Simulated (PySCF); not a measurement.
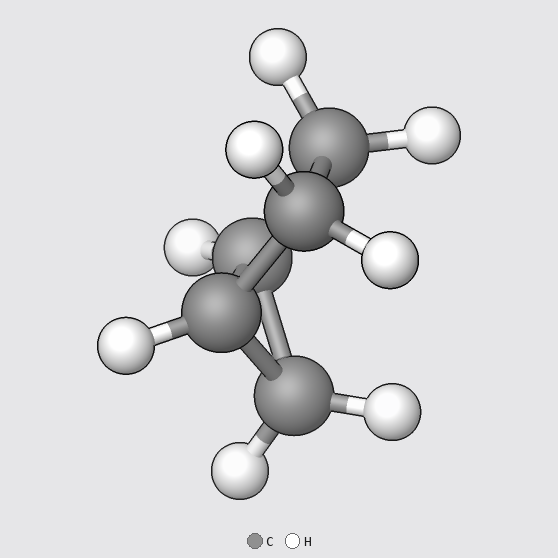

Rendered structure (ball-and-stick style).

Geometry: a frame of a GFN2-xTB molecular-dynamics simulation, not a minimum.

### Count the atoms of each element.

C5H8, 13 atoms: 5 carbon and 8 hydrogen.

### Describe its rings.

Independent rings (smallest set): 1 of 3 members, 1 of 4 members.

### Write the SMILES.

C1C[C@H]2C[C@@H]12

### Count the bonded pairs by element.

8 C–H, 6 C–C.

Time and hardware: the PBE0/pcSseg-1 NMR shielding run behind this (13 atoms in its input) took 24 s (wall time) on one thread (processor not recorded).
